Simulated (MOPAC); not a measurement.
**PM6-D3 run of CH3BCl (SMILES C[B]Cl)**

What is the adiabatic ionisation energy of CH3BCl at PM6-D3? 

Program for the calculation: MOPAC 23.2.5.

10 further runs of the same task are left out: 1 that didn't finish, 9 set aside as unsound or not needed.

### Step 1. The structure to begin with

CH3BCl: 6 atoms, total charge 0, spin state doublet. SMILES: `C[B]Cl`. All atoms were displaced at random from a relaxed shape. The run starts from this shape.

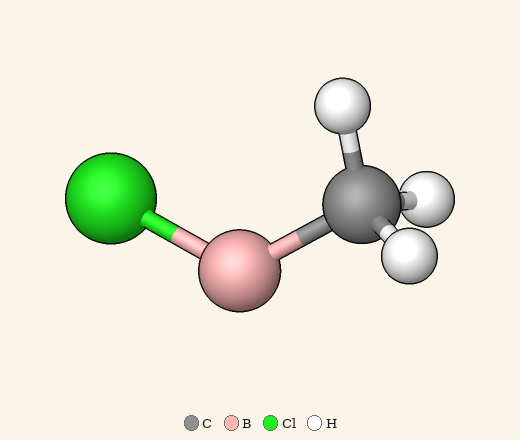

The structure, seen from a chosen angle (carbon grey, boron pink, chlorine green, hydrogen white).

### Step 2. A geometry optimisation at PM6-D3

run.mop

```
DISP CYCLES=300 MULLIK DOUBLET UHF BONDS GNORM=0.05 PM6-D3 AUX(PRECISION=6) T=10M THREADS=1
CH3BCl charge 0
C[B]Cl
C     -0.294590     0.330592    -0.327715
B      0.202416    -1.054299     0.172667
Cl     1.463087    -1.346190     1.313745
H     -1.060279     0.651228     0.396789
H      0.505147     1.079889    -0.282981
H     -0.746059     0.303496    -1.317213
```

Command:

```
$ mopac run.mop
```

run.out:

```text
MOPAC v23.2.5
PM6-D3 CALCULATION RESULTS
[...]
 *  GNORM      - EXIT WHEN GRADIENT NORM DROPS BELOW 0.050
[...]
           Empirical Formula: C H3 B Cl  =     6 atoms
      MOLECULAR POINT GROUP   :   C1
[...]
 CYCLE:     1 TIME:   0.008 TIME LEFT: 10.00M  GRAD.:    15.415 HEAT:  1.525928
[...]
 CYCLE:    52 TIME:   0.000 TIME LEFT: 10.00M  GRAD.:     0.040 HEAT: 0.9597298
[...]
     SCF FIELD WAS ACHIEVED
[...]
                              SUM =          0.95973 KCAL/MOL = FINAL HEAT OF FORMATION
          TOTAL ENERGY            =       -472.65212 EV
          ELECTRONIC ENERGY       =      -1105.50247 EV
          CORE-CORE REPULSION     =        632.85035 EV
          COSMO AREA              =         95.35 SQUARE ANGSTROMS
          COSMO VOLUME            =         78.78 CUBIC ANGSTROMS
          GRADIENT NORM           =          0.03991          =       0.01629 PER ATOM
          IONIZATION POTENTIAL    =          7.926756 EV
          ALPHA SOMO LUMO (EV)    =         -7.927 -0.036
          BETA  SOMO LUMO (EV)    =        -11.328 -0.193
          NO. OF ALPHA ELECTRONS  =          9
          NO. OF BETA  ELECTRONS  =          8
          MOLECULAR WEIGHT        =         61.2977         POINT GROUP:  Cs
[...]
                             CARTESIAN COORDINATES
   1    C       -0.309946460     0.351917933    -0.320260160
   2    B        0.119201798    -0.960220033     0.365835369
   3   Cl        1.517932275    -1.402856387     1.249976432
   4    H       -1.259027401     0.686263933     0.111442390
   5    H        0.434006766     1.143293602    -0.209693171
   6    H       -0.475916353     0.159413598    -1.385302335
           Empirical Formula: C H3 B Cl  =     6 atoms
      MOLECULAR POINT GROUP   :   Cs
[...]
              NET ATOMIC CHARGES AND DIPOLE CONTRIBUTIONS
  ATOM NO.   TYPE          CHARGE      No. of ELECS.   s-Pop       p-Pop       d-Pop
    1          C          -0.651875        4.6519     1.09711     3.55477
    2          B           0.257253        2.7427     1.34231     1.40043
    3         Cl          -0.156769        7.1568     1.99039     5.16443     0.00195
    4          H           0.185860        0.8141     0.81414
    5          H           0.179658        0.8203     0.82034
    6          H           0.185872        0.8141     0.81413
 DIPOLE           X         Y         Z       TOTAL
 POINT-CHG.    -1.200     0.510    -0.805     1.532
 HYBRID         0.278     0.741    -0.117     0.799
 SUM           -0.922     1.250    -0.921     1.806
[...]
                    (S**2)  =    0.753132
[...]
 * JOB ENDED NORMALLY *
[...]
```

It took 0.08 s on 1 thread of Intel Xeon 6975P-C (Granite Rapids), shared host.

Steps, from the record of the run:

| step | energy from the first frame kept (eV) | largest force (eV/Å) |
| --- | --- | --- |
| 0 | 0.0000 | 0.4286 |
| 3 | -0.0119 | 0.3765 |
| 6 | -0.0182 | 0.1466 |
| 9 | -0.0224 | 0.0575 |
| 12 | -0.0233 | 0.0194 |
| 15 | -0.0234 | 0.0065 |
| 18 | -0.0235 | 0.0036 |
| 21 | -0.0235 | 0.0155 |
| 24 | -0.0241 | 0.0406 |
| 27 | -0.0243 | 0.0347 |
| 30 | -0.0245 | 0.0101 |
| 33 | -0.0245 | 0.0050 |
| 36 | -0.0245 | 0.0023 |
| 39 | -0.0245 | 0.0048 |
| 42 | -0.0245 | 0.0127 |
| 45 | -0.0245 | 0.0030 |
| 48 | -0.0245 | 0.0242 |
| 51 | -0.0246 | 0.0013 |

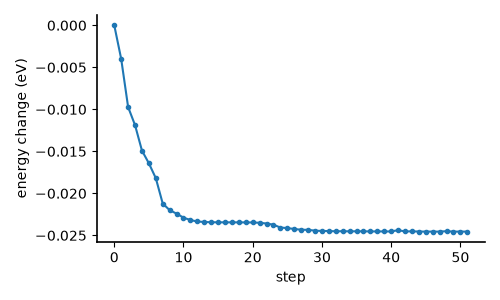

Energy along the run.

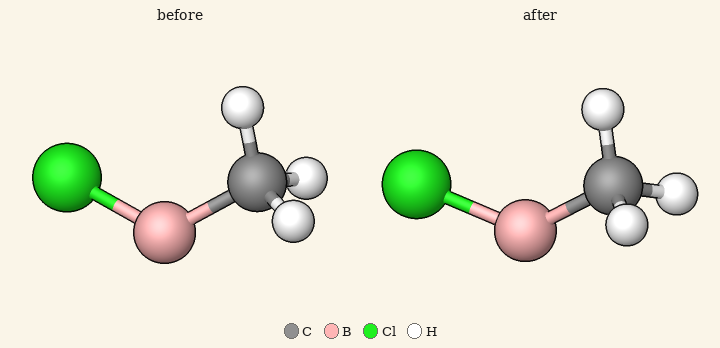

Before and after, at one scale.

After the run. Bond lengths: C1–B2 1.542 Å, B2–Cl3 1.713 Å, C1–H4 1.095 Å, C1–H5 1.092 Å, C1–H6 1.095 Å. Angles: C1–B2–Cl3 132.6°, B2–C1–H4 109.0°, B2–C1–H5 112.5°, B2–C1–H6 109.0°, H4–C1–H5 109.2°, H4–C1–H6 107.8°, H5–C1–H6 109.2°.

### Step 3. The singlet cation: a structure relaxation at PM6-D3

run.mop

```
PM6-D3 CHARGE=1 CYCLES=300 DISP GNORM=0.05 AUX(PRECISION=6) T=10M THREADS=1
CH3BCl charge 1

C     -0.309946 +1     0.351918 +1    -0.320260 +1
B      0.119202 +1    -0.960220 +1     0.365835 +1
Cl     1.517932 +1    -1.402856 +1     1.249976 +1
H     -1.259027 +1     0.686264 +1     0.111442 +1
H      0.434007 +1     1.143294 +1    -0.209693 +1
H     -0.475916 +1     0.159414 +1    -1.385302 +1
```

Command:

```
$ mopac run.mop
```

run.out:

```text
MOPAC v23.2.5
PM6-D3 CALCULATION RESULTS
[...]
 *  GNORM      - EXIT WHEN GRADIENT NORM DROPS BELOW 0.050
[...]
           Empirical Formula: C H3 B Cl  =     6 atoms
      MOLECULAR POINT GROUP   :   Cs
[...]
 CYCLE:     1 TIME:   0.000 TIME LEFT: 10.00M  GRAD.:   110.779 HEAT:  180.0837
[...]
 CYCLE:    27 TIME:   0.000 TIME LEFT: 10.00M  GRAD.:     0.041 HEAT:  161.0209
[...]
     SCF FIELD WAS ACHIEVED
[...]
                              SUM =        161.02093 KCAL/MOL = FINAL HEAT OF FORMATION
          TOTAL ENERGY            =       -465.71422 EV
          ELECTRONIC ENERGY       =      -1096.28979 EV
          CORE-CORE REPULSION     =        630.57558 EV
          COSMO AREA              =         94.00 SQUARE ANGSTROMS
          COSMO VOLUME            =         76.26 CUBIC ANGSTROMS
          GRADIENT NORM           =          0.04118          =       0.01681 PER ATOM
          IONIZATION POTENTIAL    =         18.002977 EV
          HOMO LUMO ENERGIES (EV) =        -18.003 -6.232
          NO. OF FILLED LEVELS    =          8
          MOLECULAR WEIGHT        =         61.2977         POINT GROUP:  C3v
[...]
                             CARTESIAN COORDINATES
   1    C       -0.366643152     0.345533454    -0.347105614
   2    B        0.495846543    -0.578603375     0.427575617
   3   Cl        1.437181186    -1.586576189     1.272092144
   4    H       -1.369582222     0.492007268     0.110066390
   5    H        0.068043479     1.363836112    -0.449543796
   6    H       -0.558242749    -0.004986232    -1.384767346
           Empirical Formula: C H3 B Cl  =     6 atoms
      MOLECULAR POINT GROUP   :   C3v
[...]
              NET ATOMIC CHARGES AND DIPOLE CONTRIBUTIONS
  ATOM NO.   TYPE          CHARGE      No. of ELECS.   s-Pop       p-Pop       d-Pop
    1          C          -0.700233        4.7002     1.10002     3.60021
    2          B           0.724695        2.2753     1.04591     1.22939
    3         Cl           0.212814        6.7872     1.99142     4.79312     0.00264
    4          H           0.254260        0.7457     0.74574
    5          H           0.254242        0.7458     0.74576
    6          H           0.254221        0.7458     0.74578
 DIPOLE           X         Y         Z       TOTAL
 POINT-CHG.    -1.764     1.889    -1.583     3.030
 HYBRID         0.080    -0.086     0.072     0.138
 SUM           -1.683     1.802    -1.510     2.892
[...]
 * JOB ENDED NORMALLY *
[...]
```

Run time: 0.06 s. Hardware: 1 thread of Intel Xeon 6975P-C (Granite Rapids), shared host.

The path in brief:

| step | energy from the first frame kept (eV) | largest force (eV/Å) |
| --- | --- | --- |
| 0 | 0.0000 | 3.4617 |
| 2 | -0.3796 | 2.4801 |
| 4 | -0.5542 | 0.9176 |
| 6 | -0.6477 | 0.7836 |
| 8 | -0.7312 | 0.5464 |
| 10 | -0.7816 | 0.4448 |
| 12 | -0.8209 | 0.3000 |
| 14 | -0.8259 | 0.0561 |
| 16 | -0.8263 | 0.0226 |
| 18 | -0.8264 | 0.0223 |
| 20 | -0.8266 | 0.0163 |
| 22 | -0.8266 | 0.0065 |
| 24 | -0.8266 | 0.0026 |
| 26 | -0.8266 | 0.0011 |

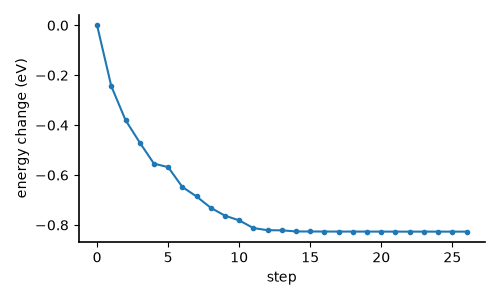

Energy along the run.

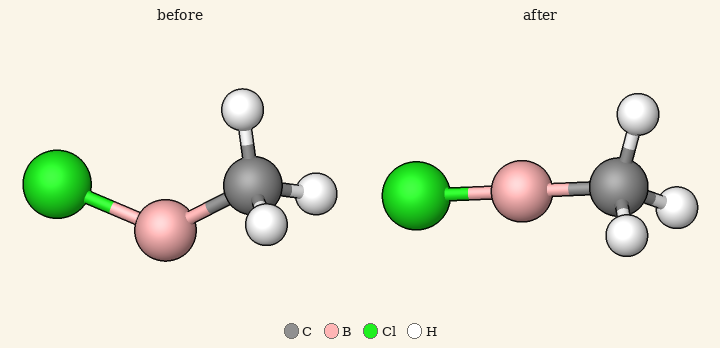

Before and after, at one scale.

After the run. Bond lengths: C1–B2 1.483 Å, B2–Cl3 1.617 Å, C1–H4 1.112 Å, C1–H5 1.112 Å, C1–H6 1.112 Å. Angles: C1–B2–Cl3 180.0°, B2–C1–H4 113.1°, B2–C1–H5 113.1°, B2–C1–H6 113.0°, H4–C1–H5 105.7°, H4–C1–H6 105.7°, H5–C1–H6 105.7°.

### Step 4. What came out

At PM6-D3:

| quantity | value |
| --- | --- |
| run 1, PM6-D3: total energy at the end | -17.36965 Eh |
| run 1, PM6-D3: dipole moment | 1.81 D |
| run 1, PM6-D3: HOMO energy (over α and β) | -7.93 eV |
| run 1, PM6-D3: LUMO energy (over α and β) | -0.19 eV |
| run 1, PM6-D3: dispersion energy | -2.41 kJ/mol |
| run 1, PM6-D3: heat of formation | 1.0 kcal/mol |
| run 1, PM6-D3: ⟨S²⟩ | 0.753 |
| singlet cation: total energy at the end | -17.11468 Eh |
| singlet cation: HOMO energy | -18.00 eV |
| singlet cation: LUMO energy | -6.23 eV |
| singlet cation: HOMO–LUMO gap | 11.77 eV |
| singlet cation: dispersion energy | -2.12 kJ/mol |
| singlet cation: heat of formation | 161.0 kcal/mol |
| adiabatic ionisation energy (to the singlet cation, no zero-point term) | 6.941 eV |

What this shows: The adiabatic ionisation energy (to the singlet cation, no zero-point term) is 6.94 eV (160 kcal/mol). The optimisation (run 1, PM6-D3) took 51 steps and changed the energy by -0.025 eV. Mulliken charges (run 1, PM6-D3) run from -0.84 on C1 to +0.30 on B2. The optimisation (singlet cation) took 26 steps and changed the energy by -0.827 eV.
